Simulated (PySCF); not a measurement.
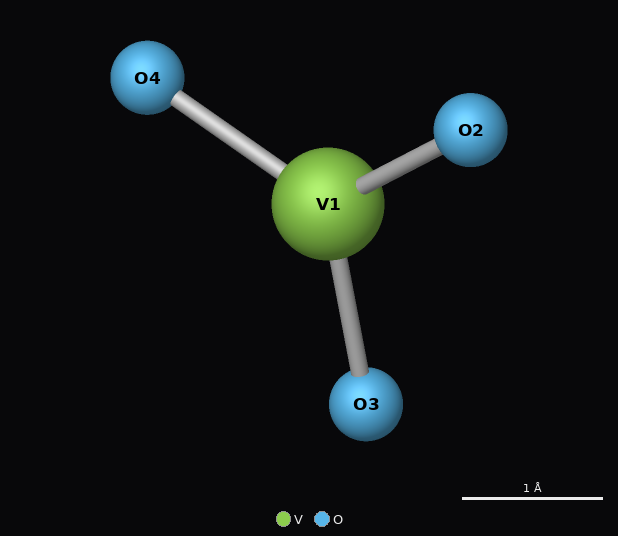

Orthographic view with a scale bar. Charge −1, singlet. Computed geometry: PBE0/def2-SVPD optimisation.

Write Cartesian coordinates in Å in the frame of the picture: x to the right, y up, z towards the viewer, origin at the mean of the atomic positions.

```xyz
4
VO3
V    0.00   0.00   0.00
O    1.02   0.53   1.16
O    0.27  -1.43  -0.74
O   -1.29   0.90  -0.43
```

The search tried a few shapes and spins; others may lie lower.

The calculation behind this (4 atoms in its input) took 12 s of wall time on 4 threads (processor not recorded).
